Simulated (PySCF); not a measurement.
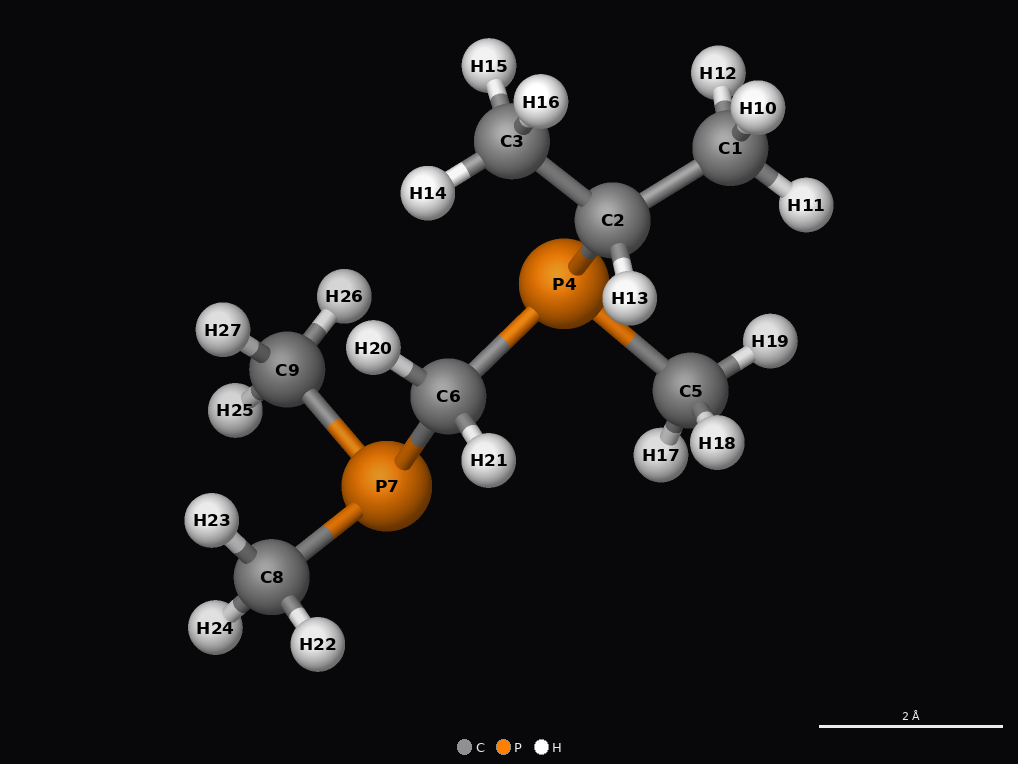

Computed geometry: PBE0-D3(BJ)/def2-SVP optimisation. No frequency run is at hand to confirm it as a minimum.

Which atoms are bonded, and how long are the bonds? Leave out bonds to hydrogen.

```csv
bond,length (Å),order
C1–C2,1.525,single
C2–C3,1.525,single
C2–P4,1.873,single
P4–C5,1.848,single
P4–C6,1.861,single
C6–P7,1.861,single
P7–C8,1.849,single
P7–C9,1.846,single
```

The PBE0-D3(BJ)/def2-SVP geometry optimisation behind this (27 atoms in its input) needed 4.1 min (wall time) on one thread of Arm Neoverse V1, with a peak memory of 0.97 GiB. The host was shared, so the time is rough.
